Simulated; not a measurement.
**CH6BNaSe: density, localisation and related maps**

```xyz
10

C    -3.2621    0.2980   -0.1851
B    -3.0342   -0.7472    1.0382
Na   -0.7124   -0.7226    0.0529
Se   -1.6516    0.0416    2.4837
H    -2.3796    0.6463   -0.7703
H    -3.7338    1.2271    0.1746
H    -3.9532   -0.1395   -0.9263
H    -2.4801   -1.8143    0.6871
H    -4.0670   -1.0206    1.6203
H    -1.8783    1.4681    2.1994
```

Geometry: PBE0-D3(BJ)/def2-SVP.

Computed with isolated molecule in a Gaussian basis; Kohn-Sham density functional theory, functional PBE0.

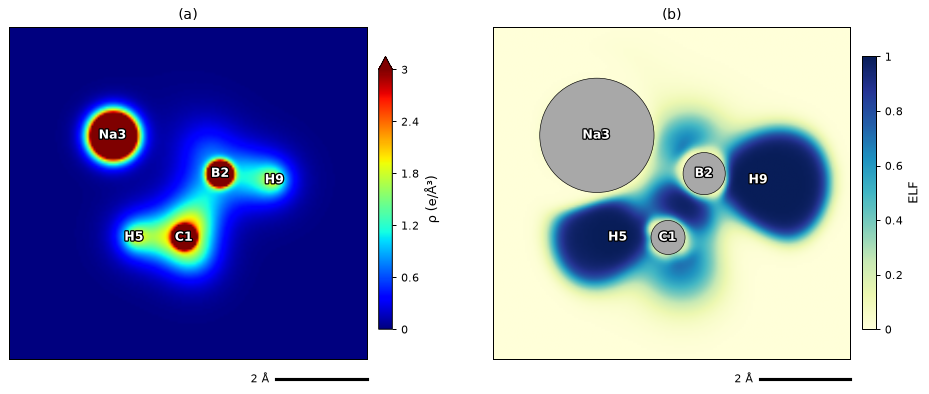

Figure 1. (a) total electron density; (b) electron localisation function on the plane of atoms B2, C1 and Na3. Grey discs cover the atomic cores in the ELF map.

**What does the map show?**

The plane passes through C, B, Na and H nuclei.
C–B (1.63 Å): the density is about 1.3 e/Å³ at the midpoint; the ELF peaks at about 0.95 between the atoms: a shared electron pair.
Na–B (2.52 Å): ρ at the midpoint is about 0.15 e/Å³; the ELF is about 0.15 at the midpoint.
C–Na (2.76 Å): ρ at the midpoint is about 0.12 e/Å³; the ELF peaks at about 0.75 in the valence shell of C, 0.7 Å from its nucleus, and is about 0.15 at the midpoint.
C–H (1.11 Å): ρ at the midpoint is about 1.8 e/Å³; the ELF climbs to about 1 towards the hydrogen, as it does in any bond to H; an ordinary covalent bond to hydrogen.
B–H (1.22 Å): ρ is about 1.2 e/Å³ halfway; the ELF climbs to about 1 towards the hydrogen: a covalent bond by its length.

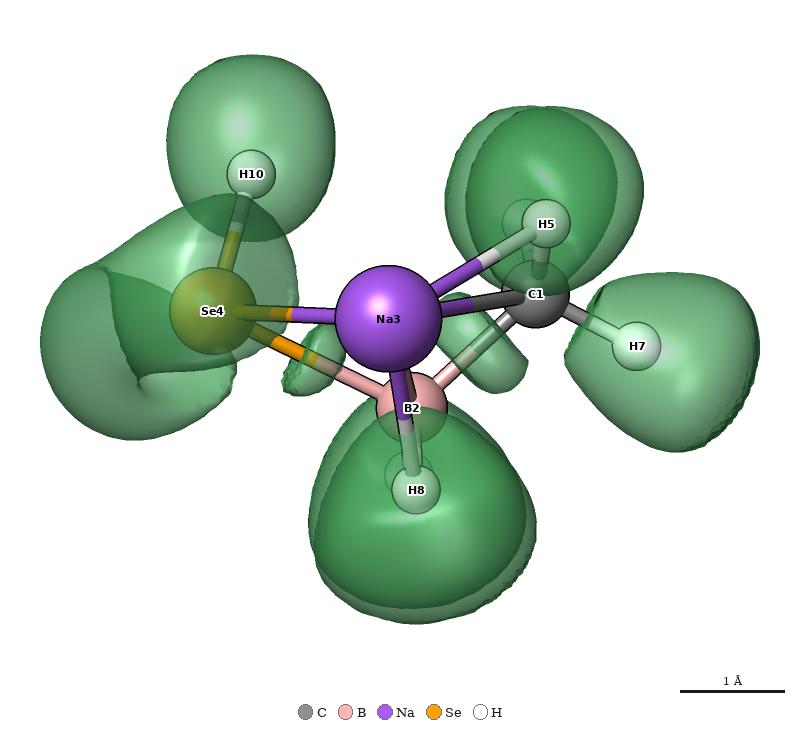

Figure 2. Isosurface of the ELF at 0.8 (green), seen at a tilt. Core shells and regions of very low density are left out.

**Where are the electrons localised?**

The surface consists of one region between bonded B–C atoms (shared pairs), one region between bonded B–Se atoms (shared pairs), six regions around hydrogen nuclei and one region wrapped around Se (its valence shell). Along the contacts the grid gives the following. B–Se (2.15 Å): the ELF peaks at about 0.90 between the atoms; localised, covalent bonding.

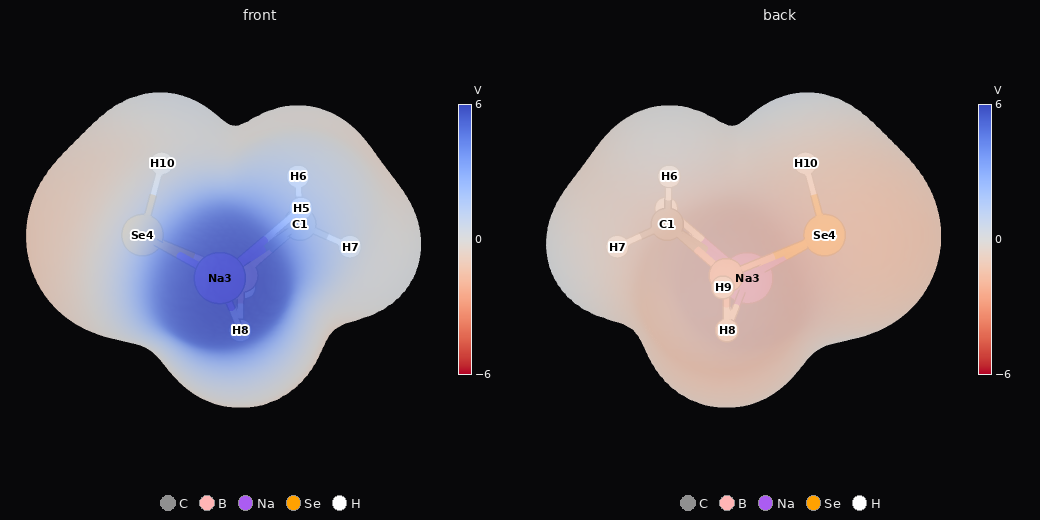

Figure 3. The molecular electrostatic potential painted on the density surface at 0.001 e/bohr³, seen from the front and from behind; red is negative and blue positive.

**Where is the surface potential most negative and most positive?**

The most negative region (about −1.5 V, or −35 kcal/mol for a unit charge) lies over Se4 and H9, the most positive (about +5.6 V, or +129 kcal/mol for a unit charge) over Na3.

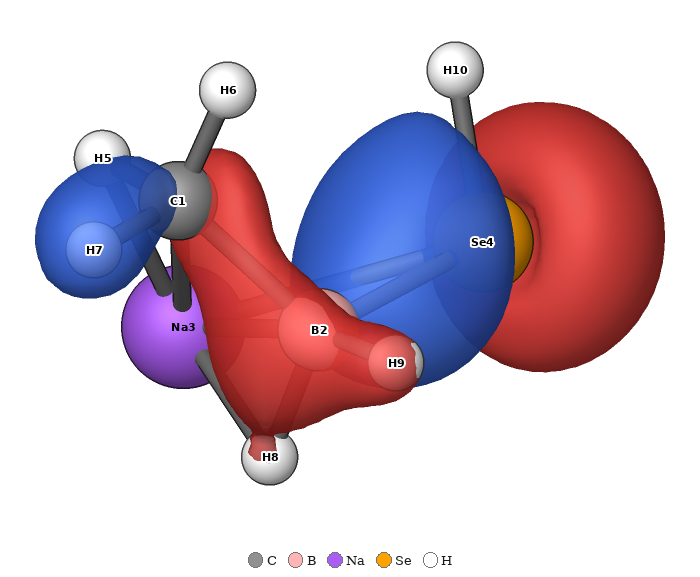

Figure 4. The HOMO−1 at ±0.15 Å⁻³ᐟ² (blue and red are the two phases), seen at an oblique angle.

**Describe this orbital and give its energy.**

Its weight (Hirshfeld) is mainly on Se4 (about 60 %), B2 (about 15 %) and C1 (about 10 %). Its energy is −7.01 eV.

Run time: the run behind this (10 atoms in its input) took 8.1 s of wall time on 2 threads of Arm Neoverse V2. Launch command: `dft run input.yaml --threads 2 --pin off --max-ram 4350MiB --events-out events.jsonl --progress --plain --runs-dir runs`. The host was shared, so the time is rough. The program was a development build.
